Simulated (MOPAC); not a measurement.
# Run report: CH$_{3}$AlFNO, geometry relaxation

The run: geometry relaxation of CH$_{3}$AlFNO, SMILES N=C(F)[O][AlH2]. Method and program: MNDO, closed shell, in an applied electric field, COSMO solvent (MOPAC 23.2.5).

The run did not end well. The atoms were displaced at random from an optimised geometry.

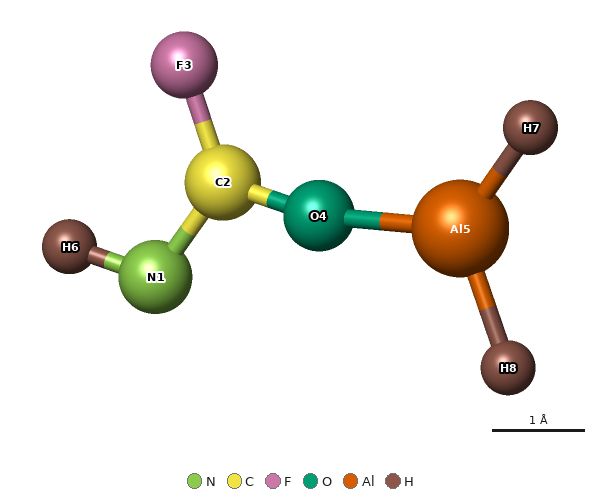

The starting structure (ball-and-stick view, seen at a tilt; atoms are numbered from 1 in the order of the input). Sticks mark near contacts.

Input file (input.mop)
```
MNDO GNORM=0.001 LET EPS=999 FIELD=(0,0.5,-0.5) CYCLES=100 NSPA=32 DFP AUX(PRECISION=6) THREADS=1
job CH3AlFNO

N    0.000000  1    0.000000  1    0.000000  1     0   0   0
C    1.345405  1    0.000000  1    0.000000  1     1   0   0
F    1.352158  1  124.868538  1    0.000000  1     2   1   0
O    1.291841  1  113.571090  1  165.433765  1     2   1   3
Al   1.810435  1  168.166813  1  176.982288  1     4   2   1
H    1.077175  1  111.644242  1    6.137978  1     1   2   3
H    1.497669  1  127.413758  1   11.566185  1     5   4   2
H    1.611173  1  111.803138  1  191.592839  1     5   4   2
```

File mol.xyz
```
8
job CH3AlFNO
N     -0.050522    -0.329108     2.047874
C     -0.084633     0.512537     0.998786
F      0.156221     1.841388     1.065679
O     -0.077408    -0.087413    -0.145269
Al    -0.098193    -0.582756    -1.886498
H      0.089234     0.198786     2.976368
H      0.033401     0.303804    -3.086376
H     -0.284377    -2.174377    -2.053697
```

Run on 1 thread of Arm Neoverse N1, 16 GiB of memory available, shared host.

Launch command:
```bash
obabel mol.xyz -omopin -xk "MNDO GNORM=0.001 LET EPS=999 FIELD=(0,0.5,-0.5) CYCLES=100 NSPA=32 DFP AUX(PRECISION=6) THREADS=1" -O input.mop
mopac input.mop
```

The program's output
```
MOPAC v23.2.5
MNDO CALCULATION RESULTS

 *  MNDO       - The MNDO Hamiltonian to be used
 *  FIELD      - AN EXTERNAL ELECTRIC FIELD IS TO BE USED
 *  EPS=999    - USE COSMO IMPLICIT SOLVATION MODEL
 *  NSPA=   32
 *  LET        - OVERRIDE SOME SAFETY CHECKS
 *  DFP        - USE DAVIDON FLETCHER POWELL OPTIMIZER
 *  THREADS=1  - MULTI-THREADING NOT USED
 *  CYCLES=    - DO A MAXIMUM OF 100 STEPS
 *  GNORM      - EXIT WHEN GRADIENT NORM DROPS BELOW 0.001
 *  AUX        - OUTPUT AUXILIARY INFORMATION
MNDO GNORM=0.001 LET EPS=999 FIELD=(0,0.5,-0.5) CYCLES=100 NSPA=32 DFP AUX(PRECISION=6) THREADS=1
 job CH3AlFNO

  ATOM    CHEMICAL      BOND LENGTH      BOND ANGLE     TWIST ANGLE
 NUMBER    SYMBOL       (ANGSTROMS)      (DEGREES)       (DEGREES)
   (I)                     NA:I           NB:NA:I       NC:NB:NA:I       NA    NB    NC
     1       N          0.00000000  *    0.0000000  *    0.0000000  *     0     0     0
     2       C          1.34540500  *    0.0000000  *    0.0000000  *     1     0     0
     3       F          1.35215800  *  124.8685380  *    0.0000000  *     2     1     0
     4       O          1.29184100  *  113.5710900  *  165.4337650  *     2     1     3
     5      Al          1.81043500  *  168.1668130  *  176.9822880  *     4     2     1
     6       H          1.07717500  *  111.6442420  *    6.1379780  *     1     2     3
     7       H          1.49766900  *  127.4137580  *   11.5661850  *     5     4     2
     8       H          1.61117300  *  111.8031380  * -168.4071610  *     5     4     2

          CARTESIAN COORDINATES

    NO.       ATOM           X           Y           Z

     1         N          0.0000      0.0000      0.0000
     2         C          1.3454      0.0000      0.0000
     3         F          2.1184      1.1094      0.0000
     4         O          1.8620     -1.1460      0.2978
     5        Al          2.9104     -2.5793      0.6501
     6         H         -0.3973      0.9955     -0.1071
     7         H          4.3973     -2.5972      0.8286
     8         H          2.0498     -3.9367      0.7639

           Empirical Formula: C H3 N O F Al  =     8 atoms

      MOLECULAR POINT GROUP   :   C1

      RHF CALCULATION, NO. OF DOUBLY OCCUPIED LEVELS = 14

          Geometry optimization using BFGS

          THE ELECTRIC FIELD IS   0.00000   0.50000  -0.50000 VOLTS/ANGSTROM

 CYCLE:     1 TIME:   0.008 TIME LEFT:  2.00D  GRAD.:    44.302 HEAT: -102.7317
 CYCLE:     2 TIME:   0.016 TIME LEFT:  2.00D  GRAD.:    25.049 HEAT: -106.1244
 CYCLE:     3 TIME:   0.008 TIME LEFT:  2.00D  GRAD.:    22.634 HEAT: -106.3947
 CYCLE:     4 TIME:   0.016 TIME LEFT:  2.00D  GRAD.:    20.056 HEAT: -106.6864
 CYCLE:     5 TIME:   0.016 TIME LEFT:  2.00D  GRAD.:    17.024 HEAT: -107.0647
 CYCLE:     6 TIME:   0.016 TIME LEFT:  2.00D  GRAD.:    14.593 HEAT: -107.3340
 CYCLE:     7 TIME:   0.023 TIME LEFT:  2.00D  GRAD.:    14.370 HEAT: -107.3613

                    NO POINT LOWER IN ENERGY THAN THE STARTING POINT
                    COULD BE FOUND IN THE LINE MINIMIZATION
 CYCLE:     8 TIME:   0.039 TIME LEFT:  2.00D  GRAD.:    27.997 HEAT: -107.3613

                    NO POINT LOWER IN ENERGY THAN THE STARTING POINT
                    COULD BE FOUND IN THE LINE MINIMIZATION

                    SINCE COS WAS JUST RESET,THE SEARCH IS BEING ENDED

 -------------------------------------------------------------------------------
 MNDO GNORM=0.001 LET EPS=999 FIELD=(0,0.5,-0.5) CYCLES=100 NSPA=32 DFP AUX(PRECISION=6) THREADS=1
 job CH3AlFNO

     THE LINE MINIMIZATION FAILED TWICE IN A ROW.   TAKE CARE!
     SCF FIELD WAS ACHIEVED

                              MNDO CALCULATION

          FINAL HEAT OF FORMATION =       -107.44626 KCAL/MOL =    -449.55514 KJ/MOL
          VAN DER WAALS AREA      =        126.15 SQUARE ANGSTROMS

          DIELECTRIC ENERGY       =         -0.61139 EV
          COSMO AREA              =        126.15 SQUARE ANGSTROMS
          COSMO VOLUME            =        113.02 CUBIC ANGSTROMS

          GRADIENT NORM           =         11.90540          =       4.20920 PER ATOM
          IONIZATION POTENTIAL    =         10.062610 EV
          HOMO LUMO ENERGIES (EV) =        -10.063  1.122
          NO. OF FILLED LEVELS    =         14
          MOLECULAR WEIGHT        =         91.0207         POINT GROUP:  C1

          MOLECULAR DIMENSIONS (Angstroms)

            Atom       Atom       Distance
            H     7    H     6     5.70904
            H     8    F     3     3.75989
            N     1    H     8     0.51544

          SCF CALCULATIONS        =         36

          WALL-CLOCK TIME         =      0.227 SECONDS
          COMPUTATION TIME        =      0.205 SECONDS

       FINAL  POINT  AND  DERIVATIVES

   PARAMETER     ATOM    TYPE            VALUE        GRADIENT
      1          1  N    CARTESIAN X     0.012000      0.000001  KCAL/ANGSTROM
      2          1  N    CARTESIAN Y    -0.012000      0.000001  KCAL/ANGSTROM
      3          1  N    CARTESIAN Z     0.008000      0.000000  KCAL/ANGSTROM
      4          2  C    BOND            1.315101      3.308611  KCAL/ANGSTROM
      5          2  C    ANGLE          -0.687549      0.000000  KCAL/RADIAN
      6          2  C    DIHEDRAL       -0.687549      0.000000  KCAL/RADIAN
      7          3  F    BOND            1.339799     -1.873774  KCAL/ANGSTROM
      8          3  F    ANGLE         124.444231      3.826419  KCAL/RADIAN
      9          3  F    DIHEDRAL       -0.687549      0.000000  KCAL/RADIAN
     10          4  O    BOND            1.284567     -0.129831  KCAL/ANGSTROM
     11          4  O    ANGLE         122.483542     -1.924964  KCAL/RADIAN
     12          4  O    DIHEDRAL      179.038399     -0.019861  KCAL/RADIAN
     13          5 Al    BOND            1.709395     -5.338951  KCAL/ANGSTROM
     14          5 Al    ANGLE         179.963500     -2.461639  KCAL/RADIAN
     15          5 Al    DIHEDRAL      189.418124     -1.653755  KCAL/RADIAN
     16          6  H    BOND            0.998107     -5.598464  KCAL/ANGSTROM
     17          6  H    ANGLE         112.888856     -1.266906  KCAL/RADIAN
     18          6  H    DIHEDRAL       -0.581399      1.628218  KCAL/RADIAN
     19          7  H    BOND            1.385936     -4.187705  KCAL/ANGSTROM
     20          7  H    ANGLE         115.199737      3.346338  KCAL/RADIAN
     21          7  H    DIHEDRAL        1.022028     -0.814377  KCAL/RADIAN
     22          8  H    BOND            1.404078      1.137230  KCAL/ANGSTROM
     23          8  H    ANGLE         109.289594     -2.151171  KCAL/RADIAN
     24          8  H    DIHEDRAL      206.328172     -0.836489  KCAL/RADIAN

  ATOM    CHEMICAL      BOND LENGTH      BOND ANGLE     TWIST ANGLE
 NUMBER    SYMBOL       (ANGSTROMS)      (DEGREES)       (DEGREES)
   (I)                     NA:I           NB:NA:I       NC:NB:NA:I       NA    NB    NC
     1       N          0.01199998  *   -0.0120001  *    0.0080000  *     0     0     0
     2       C          1.31510069  *   -0.6875494  *   -0.6875494  *     1     0     0
     3       F          1.33979900  *  124.4442310  *   -0.6875494  *     2     1     0
     4       O          1.28456720  *  122.4835422  *  179.0383987  *     2     1     3
     5      Al          1.70939503  *  179.9635000  * -170.5818755  *     4     2     1
     6       H          0.99810702  *  112.8888557  *   -0.5813991  *     1     2     3
     7       H          1.38593610  *  115.1997368  *    1.0220281  *     5     4     2
     8       H          1.40407770  *  109.2895944  * -153.6718283  *     5     4     2

                             CARTESIAN COORDINATES

   1    N        0.011999980    -0.012000108     0.007999994
   2    C        1.327100671    -0.012000108     0.007999994
   3    F        2.084896081     1.092901458     0.007999994
   4    O        2.016986899    -1.095438699     0.026185168
   5   Al        2.935936048    -2.536608378     0.050552967
   6    H       -0.376208522     0.907469694     0.017330476
   7    H        4.293058896    -2.367379017     0.275047684
   8    H        2.278379362    -3.518859554    -0.707230663

           Empirical Formula: C H3 N O F Al  =     8 atoms

      MOLECULAR POINT GROUP   :   C1

                  EIGENVALUES
 -47.77459 -40.88332 -33.73851 -22.56892 -19.61595 -18.51779 -17.57165 -15.91391
 -14.08699 -13.00143 -12.30304 -11.98710 -10.51879 -10.06261   1.12153   2.05611
   2.66184   3.62942   4.35828   5.06185   5.53695   7.06605   7.77688

              NET ATOMIC CHARGES AND DIPOLE CONTRIBUTIONS

  ATOM NO.   TYPE          CHARGE      No. of ELECS.   s-Pop       p-Pop
    1          N          -0.441607        5.4416     1.74298     3.69863
    2          C           0.533200        3.4668     1.16237     2.30443
    3          F          -0.262223        7.2622     1.88443     5.37780
    4          O          -0.525934        6.5259     1.71275     4.81318
    5         Al           1.212746        1.7873     0.83024     0.95702
    6          H           0.088346        0.9117     0.91165
    7          H          -0.300784        1.3008     1.30078
    8          H          -0.303744        1.3037     1.30374
 DIPOLE           X         Y         Z       TOTAL
 POINT-CHG.     3.068    -4.451     0.864     5.475
 HYBRID        -0.119     1.471     0.920     1.740
 SUM            2.949    -2.980     1.784     4.557

          ATOMIC ORBITAL ELECTRON POPULATIONS

     Atom    s        px        py        pz
    1  N   1.74298   1.00786   1.24159   1.44918
    2  C   1.16237   0.81180   0.69487   0.79776
    3  F   1.88443   1.81783   1.61578   1.94419
    4  O   1.71275   1.68962   1.37103   1.75253
    5 Al   0.83024   0.45958   0.33804   0.15940
    6  H   0.91165
    7  H   1.30078
    8  H   1.30374

 *                    *
 * JOB ENDED NORMALLY *
 *                    *

 TOTAL JOB TIME:             0.23 SECONDS

 == MOPAC DONE ==
```

Trajectory as extended XYZ (Å, eV, eV/Å), 8 frames, from step=0 to step=7
```
8
Properties=species:S:1:pos:R:3 step=0 energy=-4.45487
N     0.0100   -0.0100    0.0100
C     1.3354   -0.0100    0.0100
F     2.1321    1.0587    0.0100
O     1.9719   -1.1222    0.0592
Al    3.0710   -2.4230    0.1168
H    -0.3542    0.9144   -0.1042
H     4.4375   -2.2031    0.2163
H     2.3176   -3.6626   -0.2692
8
Properties=species:S:1:pos:R:3 step=1 energy=-4.60199
N     0.0100   -0.0100    0.0100
C     1.3251   -0.0100    0.0100
F     2.0983    1.0780    0.0100
O     1.9928   -1.1103    0.0479
Al    3.0029   -2.4741    0.1081
H    -0.3634    0.9074   -0.0305
H     4.3564   -2.2624    0.2221
H     2.3084   -3.5614   -0.5014
8
Properties=species:S:1:pos:R:3 step=2 energy=-4.61371
N     0.0100   -0.0100    0.0100
C     1.3245   -0.0100    0.0100
F     2.0952    1.0803    0.0100
O     1.9960   -1.1084    0.0404
Al    2.9942   -2.4837    0.0916
H    -0.3658    0.9077   -0.0224
H     4.3486   -2.2757    0.2209
H     2.3088   -3.5503   -0.5490
8
Properties=species:S:1:pos:R:3 step=3 energy=-4.62636
N     0.0100   -0.0100    0.0100
C     1.3240   -0.0100    0.0100
F     2.0916    1.0833    0.0100
O     2.0000   -1.1056    0.0363
Al    2.9837   -2.4940    0.0819
H    -0.3687    0.9082   -0.0110
H     4.3391   -2.2900    0.2313
H     2.3081   -3.5415   -0.5888
8
Properties=species:S:1:pos:R:3 step=4 energy=-4.64276
N     0.0100   -0.0100    0.0100
C     1.3235   -0.0100    0.0100
F     2.0866    1.0877    0.0100
O     2.0057   -1.1013    0.0315
Al    2.9600   -2.5134    0.0677
H    -0.3723    0.9084    0.0041
H     4.3160   -2.3240    0.2521
H     2.2936   -3.5300   -0.6470
8
Properties=species:S:1:pos:R:3 step=5 energy=-4.65444
N     0.0100   -0.0100    0.0100
C     1.3231   -0.0100    0.0100
F     2.0824    1.0914    0.0100
O     2.0113   -1.0969    0.0305
Al    2.9332   -2.5335    0.0594
H    -0.3753    0.9084    0.0164
H     4.2894   -2.3636    0.2756
H     2.2707   -3.5217   -0.6905
8
Properties=species:S:1:pos:R:3 step=6 energy=-4.65563
N     0.0100   -0.0100    0.0100
C     1.3231   -0.0100    0.0100
F     2.0820    1.0917    0.0100
O     2.0119   -1.0965    0.0304
Al    2.9297   -2.5359    0.0582
H    -0.3756    0.9084    0.0175
H     4.2860   -2.3688    0.2771
H     2.2667   -3.5210   -0.6948
8
Properties=species:S:1:pos:R:3 step=7 energy=-4.65563
N     0.0100   -0.0100    0.0100
C     1.3216   -0.0100    0.0100
F     2.0501    1.1199    0.0100
O     2.0582   -1.0589    0.0345
Al    2.5855   -2.6985   -0.0924
H    -0.3955    0.9059    0.0896
H     1.5552   -3.5089   -0.5782
H     3.5901   -2.9813    0.8206
```

What the run reported

```tsv
quantity	value
outcome	not converged
heat of formation	−107.45 kcal/mol
basis functions	23
HOMO	−10.06 eV
LUMO	1.12 eV
dipole moment	4.56 D
peak memory	0.11 GiB
```

The run did not converge. Its last values are not results. The record of the run, not the program, notes: gradient norm stays large. Notes on the run: THE LINE MINIMIZATION FAILED TWICE IN A ROW.   TAKE CARE!.
